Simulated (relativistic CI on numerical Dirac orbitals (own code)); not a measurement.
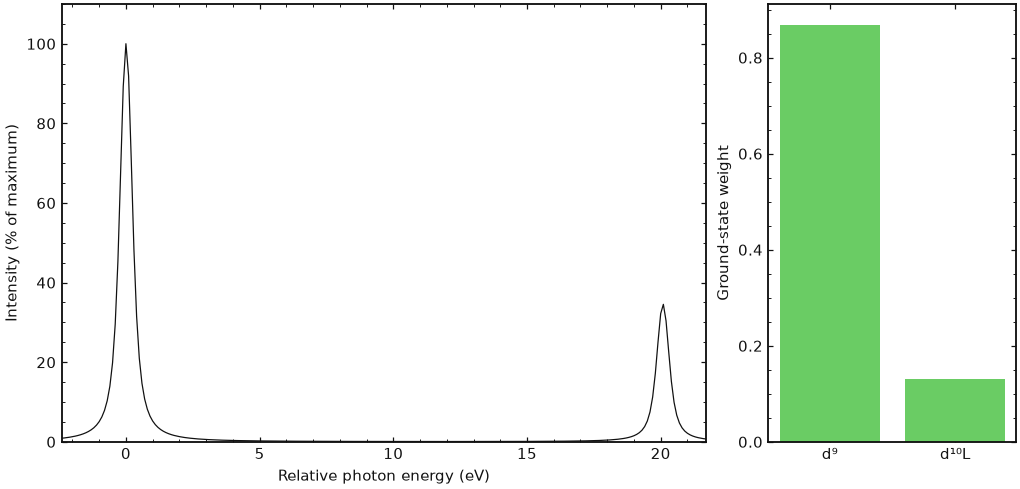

L₂,₃ X-ray absorption of nominal Cu²⁺ (d⁹) with Δ = 4.4, U_dd = 8.5, U_pd = 12.3, 10Dq = 0.65 (ligand 1.5), V(eg) = 1.8, V(t2g) = −0.96 eV, final-state hopping scaled by 1. Charge-transfer multiplet model of a cubic metal–ligand cluster, up to 1 ligand hole (L), atomic integrals computed for Dirac–Coulomb–Breit ions and scaled by 0.8, 300 K, Voigt broadening (Lorentzian 0.4 eV, Gaussian 0.3 eV). Energies are counted from the highest peak in the lower part of the range.

### What does the figure show?

The main maxima lie at 0.0 eV (100) and 20.1 eV (35), heights in % of the largest. The features below about 12 eV belong to the L₃ edge, those above mostly to the L₂ edge. The ground state is 87 % d⁹ and 13 % d¹⁰L, with 9.13 d electrons and S = 0.50.
